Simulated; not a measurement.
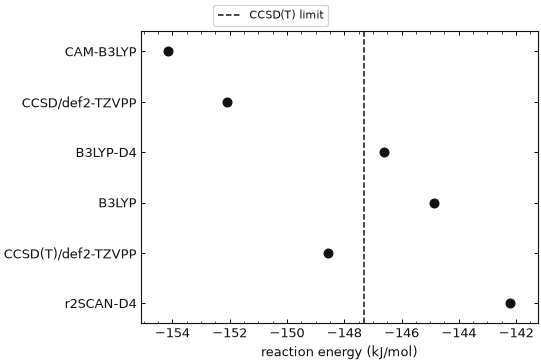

Electronic reaction energy of AlSiH₅O₂ ([OH][AlH][SiH2]O) + CH₅AlO ([CH3][AlH][OH]) → CH₇AlO₂Si ([CH3][AlH][O][SiH2]O) + AlH₃O ([OH][AlH2]) (SMILES in brackets) at several levels (functionals in def2-TZVPP unless a basis is named), isolated molecules at PBE0-D4 triple-zeta geometries, minima by their frequencies, no zero-point or thermal terms. The line is frozen-core CCSD(T) at the basis limit (MP2 extrapolated from triple and quadruple zeta, plus CCSD(T) less MP2 in a smaller set). No dispersion term is added to CAM-B3LYP and B3LYP. The distance of CCSD/def2-TZVPP and CCSD(T)/def2-TZVPP to the limit includes basis error.

### What range do the values span, the line included?

From −154.1 kJ/mol (CAM-B3LYP) to −142.2 kJ/mol (r2SCAN-D4).

### Which level comes closest to the line (CCSD(T) limit), and which misses most?

Closest B3LYP-D4 (−146.6 kJ/mol), against −147.3 kJ/mol; farthest CAM-B3LYP (−154.1 kJ/mol).

Note: one conformer of each flexible molecule.
